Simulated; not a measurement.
# Calculations on CH7ClSi

### Relaxation

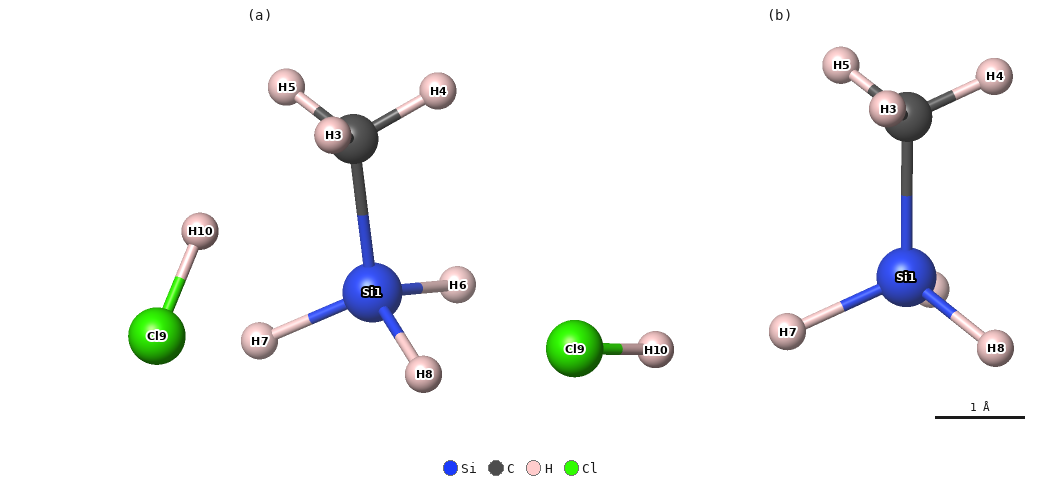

The structure of CH₇ClSi before (left) and after (right) a relaxation, at one scale.

Style: ball-and-stick. Shown from a free direction.

The run was meant to prepare an end point of a later path (reaction) calculation, from a guessed geometry; whether the relaxed structure still is that end point isn't judged here.

Computed with RKS B3LYP/6-31G*. Settings: no spin polarisation; force threshold 0.03 eV/Å; at most 50 steps.

Q: Summarise the run.

A: An H atom moves most after the best rigid fit: 1.54 Å. Largest moves by element: H 1.54 Å, Cl 1.19 Å, C 0.47 Å, Si 0.24 Å. Some distances before and after: Cl–H 1.336 → 1.294 Å, H–Si 1.484 → 1.497 Å. Bond angles that change, for instance: Si–C–H 115.5° → 111.1°, C–Si–H 108.0° → 111.7°, H–Si–H 110.5° → 107.2°. Among other motions, groups turn about C–Si by about 25°. Over 26 accepted moves (31 points after the start) the energy falls by 29.1 kJ/mol. Largest force component: 1.1 eV/Å at the start, 0.012 eV/Å at the end. The line search rejected the trial steps at points 7, 12, 18, 22, 23 of the run, counted from 0. The forces were under the threshold at step 17 (counted from 0), but the run went on from there. The run took 78 s on 1 thread of Arm Neoverse V2 (shared host), peak memory 0.14 GiB.

### Relaxation

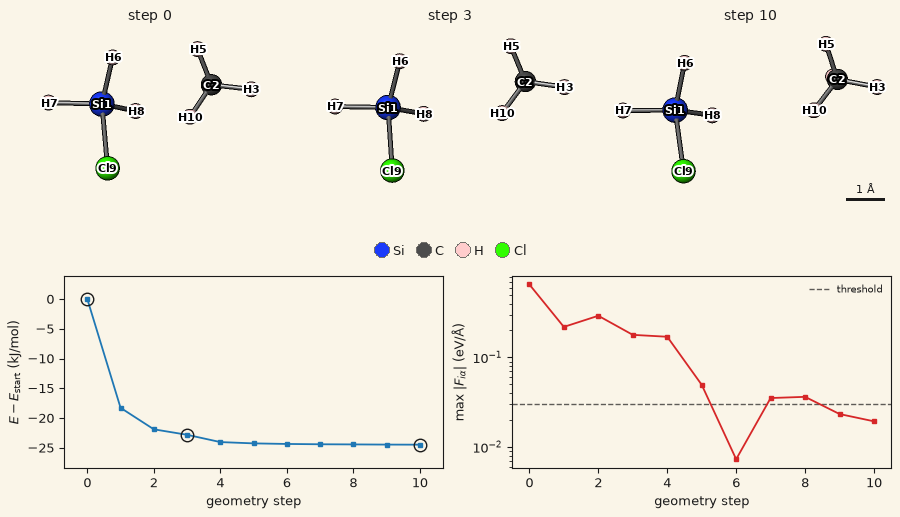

Frames of a relaxation of CH7ClSi, marked on the history of the run. A ball-and-stick model, seen at a tilt.

The run was meant to prepare an end point of a later path (reaction) calculation, from a guessed geometry; whether the relaxed structure still is that end point isn't judged here.

Level of theory: RKS B3LYP/6-31G*. Settings: no spin polarisation; force threshold 0.03 eV/Å; at most 50 steps.

### What happens along the run?

Over 10 geometry steps the energy falls by 24.5 kJ/mol. The largest force component goes from 0.65 to 0.019 eV/Å. The atom that moves furthest after the best rigid fit is an H atom (0.80 Å). Largest moves by element: H 0.80 Å, Si 0.75 Å, C 0.73 Å, Cl 0.66 Å. Among the contacts that change: Cl–Si 2.115 → 2.081 Å, H–Si 1.474 → 1.482 Å. Bond angles that change, for instance: H–Si–H 113.3° → 110.5°, H–Si–Cl 106.1° → 108.6°, H–Si–Cl 110.6° → 108.5°. The run took 27 s on 1 thread of Arm Neoverse V2 (shared host), peak memory 0.14 GiB. From step 0 to 3: H and Cl atoms move most (0.42 Å), energy −22.8 kJ/mol. From step 3 to 10: H atoms move most (0.43 Å), energy −1.66 kJ/mol.

| step | E − E(0), kJ/mol | largest force component, eV/Å |
| --- | --- | --- |
| 0 | 0.00 | 0.6530 |
| 1 | -18.28 | 0.2193 |
| 2 | -21.90 | 0.2921 |
| 3 | -22.82 | 0.1788 |
| 4 | -24.04 | 0.1703 |
| 5 | -24.26 | 0.0495 |
| 6 | -24.36 | 0.0073 |
| 7 | -24.41 | 0.0352 |
| 8 | -24.44 | 0.0363 |
| 9 | -24.47 | 0.0233 |
| 10 | -24.48 | 0.0193 |

Limits of the set-up: the start holds two separate molecules, 2.3 Å apart at their closest, whose relative position is a soft coordinate and is computed without a dispersion correction.

### Path

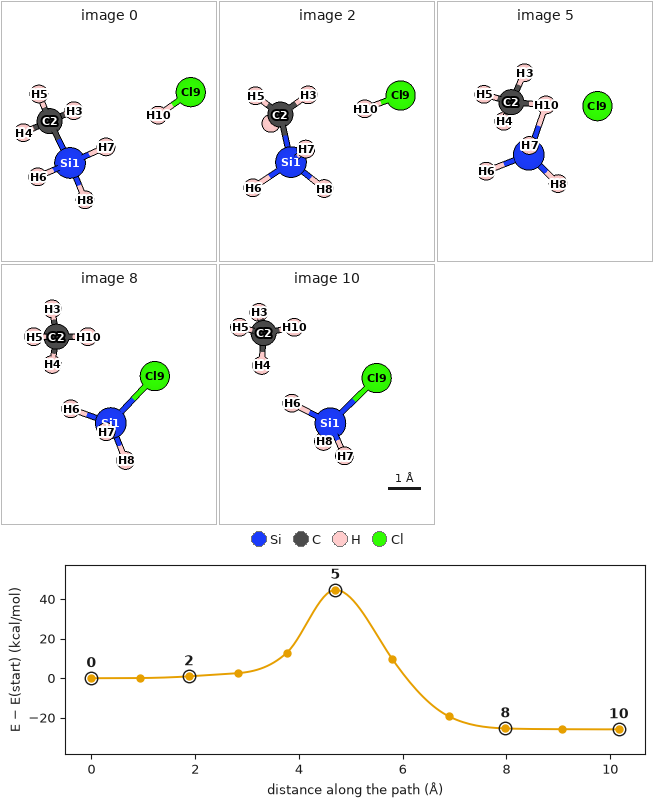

A nudged-elastic-band calculation for CH7ClSi. Images are numbered from 0 (start) to 10 (end). A ball-and-stick model, seen at a tilt.

Theory: RKS B3LYP/6-31G*. Set-up: 9 movable images; climbing image; force threshold 0.05 eV/Å; iteration limit 60; starting path through a guess of the saddle point.

**Describe the mechanism and the energy profile.**

Breaking: Cl9–H10 (1.29 → 1.82 at the top → 3.83 Å), Si1–C2 (1.88 → 2.17 at the top → 4.58 Å). Forming: C2–H10 (3.98 → 1.24 at the top → 1.09 Å), Si1–Cl9 (4.53 → 2.70 at the top → 2.08 Å). The energy climbs by 44.7 kcal/mol to image 5 and then falls by 70.5 kcal/mol, so the end point sits at −25.8 kcal/mol. The band is converged. At the top, the vibrational analysis gives one imaginary mode (601i cm⁻¹), as a transition state must have.
